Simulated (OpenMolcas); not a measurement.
# doublet [Si2H4OF2]+: levels of theory compared

We compute a comparison of 6 runs (UHF/3-21G, UHF/def2-SVP, UB3LYP/6-31G*, U-r2SCAN/def2-SVP, UBHLYP/def2-SVP, UBLYP/def2-SVP) of doublet [Si2H4OF2]+. 

The calculation is run with OpenMolcas 26.06.

**1. The structure to begin with**

[Si2H4OF2]+: 9 atoms, total charge +1, spin state doublet. As SMILES of the parent species, `O[SiH](F)[SiH2]F`. The coordinates come from a PBE0-D4/def2-TZVP relaxation. This is one conformer, not always the lowest. That shape belongs to the parent species and isn't relaxed for this state.

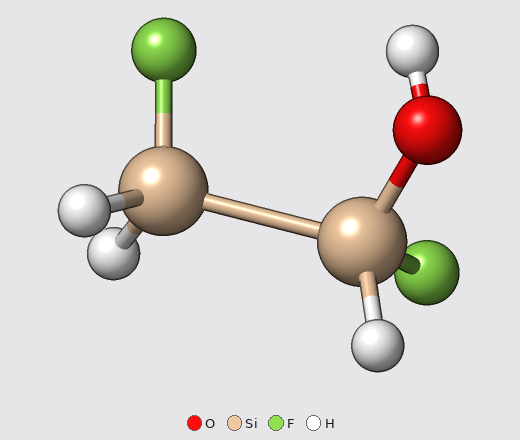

Viewed from a chosen angle; oxygen red, silicon light orange, fluorine green, hydrogen white.

**2. A single-point energy at UHF/3-21G (run 1)**

The input, mol.inp:

```
* F2H4OSi2 Hartree-Fock
>>> EXPORT MOLCAS_PRINT=2

&gateway
 baslib
 $CurrDir
 coord
 9
 bohr
 O      1.59549577     3.33857914    -0.91651717
 Si     1.83190051     0.26040426    -0.85623491
 F      1.86459277    -0.86870710    -3.66323409
 Si    -1.68941516    -1.45962446     1.26290397
 F     -4.03248658     0.38285851     0.63079058
 H     -0.02683411     4.07217083    -1.25685685
 H      4.31726830    -0.30972611     0.29063988
 H     -2.36782683    -4.05138384     0.42821194
 H     -1.32564288    -1.45187658     4.04836028
 basis
 3-21G
 group
 NoSym

&seward

&scf
 uhf
 charge
 1
 spin
 2
 thresholds
 1e-10 1e-07 1e-07 1e-05
 prorbitals
 1 1
```

The basis set 3-21G is read from a file made from the Basis Set Exchange's data (not shown).

Command:

```console
$ export MOLCAS_MEM=1860
$ pymolcas mol.inp > mol.log
```

What it wrote:

```text
--- Start Module: gateway ---
[...]
--- Stop Module: gateway /rc=_RC_ALL_IS_WELL_ ---
--- Start Module: seward ---
[...]
      Basis functions           61
--- Stop Module: seward /rc=_RC_ALL_IS_WELL_ ---
[...]
--- Start Module: scf ---
[...]
       Convergence after  29 Iterations
[...]
::    Total SCF energy                               -849.1188518100
[...]
      Total spin, S                                     0.5129224070
[...]
      Total electronic charge=   57.000000
      Total            charge=    1.000000
[...]
      Dipole Moment (debye):
      Origin of the operator (angstrom)=   -0.0514    0.0412   -0.2663
                   X=  6.2372E-01               Y= -1.3153E+00               Z=  3.2090E+00           Total=  3.5238E+00
      Center of Charge (angstrom)
[...]
--- Stop Module: scf /rc=_RC_ALL_IS_WELL_ ---
[...]
```

It took 10 s on 1 thread of AMD EPYC 7R43 (Zen 3), shared host; peak memory 0.39 GiB.

**3. The energy at UHF/def2-SVP (run 2)**

The input, test.inp:

```
&GATEWAY
BasLib = $CurrDir
Coord
9
bohr
O      1.59549577     3.33857914    -0.91651717
Si     1.83190051     0.26040426    -0.85623491
F      1.86459277    -0.86870710    -3.66323409
Si    -1.68941516    -1.45962446     1.26290397
F     -4.03248658     0.38285851     0.63079058
H     -0.02683411     4.07217083    -1.25685685
H      4.31726830    -0.30972611     0.29063988
H     -2.36782683    -4.05138384     0.42821194
H     -1.32564288    -1.45187658     4.04836028
Basis = def2-SVP
Group = NoSym
&SEWARD
&SCF
UHF
Charge = 1
Spin = 2
Thresholds = 1e-10 1e-07 1e-07 1e-05
PrOrbitals = 1 2
```

The basis set def2-SVP is read from a file made from the Basis Set Exchange's data (not shown).

Command:

```console
$ export MOLCAS_MEM=1860
$ pymolcas test.inp > test.log
```

What it wrote:

```text
--- Start Module: gateway ---
[...]
--- Stop Module: gateway /rc=_RC_ALL_IS_WELL_ ---
--- Start Module: seward ---
[...]
      Basis functions           98
--- Stop Module: seward /rc=_RC_ALL_IS_WELL_ ---
[...]
--- Start Module: scf ---
[...]
       Convergence after  24 Iterations
[...]
::    Total SCF energy                               -853.3022912853
[...]
      Total spin, S                                     0.5086467368
[...]
      Total electronic charge=   57.000000
      Total            charge=    1.000000
[...]
      Dipole Moment (debye):
      Origin of the operator (angstrom)=   -0.0514    0.0412   -0.2663
                   X=  5.0569E-01               Y= -2.0779E+00               Z=  3.3879E+00           Total=  4.0065E+00
      Center of Charge (angstrom)
[...]
--- Stop Module: scf /rc=_RC_ALL_IS_WELL_ ---
[...]
```

It took 17 s on 1 thread of AMD EPYC 7R43 (Zen 3), shared host; peak memory 0.55 GiB.

Runs 3 to 5 aren't shown in full; the table further down has their settings and results.

**4. A single-point energy at UBLYP/def2-SVP (run 6)**

The input, calc.inp:

```
&gateway
 baslib=$CurrDir
 coord
 9
 angstrom
 O        0.844300       1.766700      -0.485000
 Si       0.969400       0.137800      -0.453100
 F        0.986700      -0.459700      -1.938500
 Si      -0.894000      -0.772400       0.668300
 F       -2.133900       0.202600       0.333800
 H       -0.014200       2.154900      -0.665100
 H        2.284600      -0.163900       0.153800
 H       -1.253000      -2.143900       0.226600
 H       -0.701500      -0.768300       2.142300
 basis=def2-SVP
 group=NoSym

&seward
 gridinput
 Grid=UltraFine
 End of Grid

&scf
 uhf
 charge=1
 spin=2
 ksdft=BLYP
 thresholds=1e-10 1e-07 1e-07 1e-05
 prorbitals=1 1
```

The basis set def2-SVP is read from a file made from the Basis Set Exchange's data (not shown).

Command:

```console
$ export MOLCAS_MEM=1860
$ pymolcas calc.inp > calc.log
```

What it wrote:

```text
--- Start Module: gateway ---
[...]
--- Stop Module: gateway /rc=_RC_ALL_IS_WELL_ ---
--- Start Module: seward ---
[...]
      Basis functions           98
--- Stop Module: seward /rc=_RC_ALL_IS_WELL_ ---
[...]
--- Start Module: scf ---
[...]
       Convergence after  27 Iterations
[...]
::    Total KS-DFT energy                            -855.6400463874
[...]
      Total spin, S                                     0.5008987905
[...]
      Total electronic charge=   57.000000
      Total            charge=    1.000000
[...]
      Dipole Moment (debye):
      Origin of the operator (angstrom)=   -0.0514    0.0412   -0.2663
                   X=  4.4283E-01               Y= -1.0111E+00               Z=  2.4646E+00           Total=  2.7004E+00
      Center of Charge (angstrom)
[...]
--- Stop Module: scf /rc=_RC_ALL_IS_WELL_ ---
[...]
```

It took 70 s on 1 thread of AMD EPYC 7R43 (Zen 3), shared host; peak memory 0.55 GiB.

**5. Overview of the runs**

```csv
run,level,integration grid,energy (Eh),HOMO energy (eV),LUMO energy (eV),⟨S²⟩,wall time
1,UHF/3-21G,–,-849.118852,-18.59,-9.79,0.776,10 s
2,UHF/def2-SVP,–,-853.302291,-19.23,-9.40,0.767,17 s
3,UB3LYP/6-31G* (spherical functions),UltraFine,-856.061882,-14.99,-12.62,0.754,65 s
4,U-r2SCAN/def2-SVP,UltraFine,-855.498592,-14.25,-13.08,0.754,93 s
5,UBHLYP/def2-SVP,UltraFine,-855.546443,-16.84,-11.88,0.760,53 s
6,UBLYP/def2-SVP,UltraFine,-855.640046,-13.57,-12.81,0.752,70 s
```

**6. What came out**

| quantity | value |
| --- | --- |
| run 6: total energy | -855.64005 Eh |
| run 6: HOMO energy (highest over α and β) | -13.57 eV |
| run 6: LUMO energy (lowest over α and β) | -12.81 eV |
| run 6: ⟨S²⟩ | 0.752 |

In words: Totals of different functionals can't be ranked against each other. All runs together took 5.1 min, the longest 93 s.
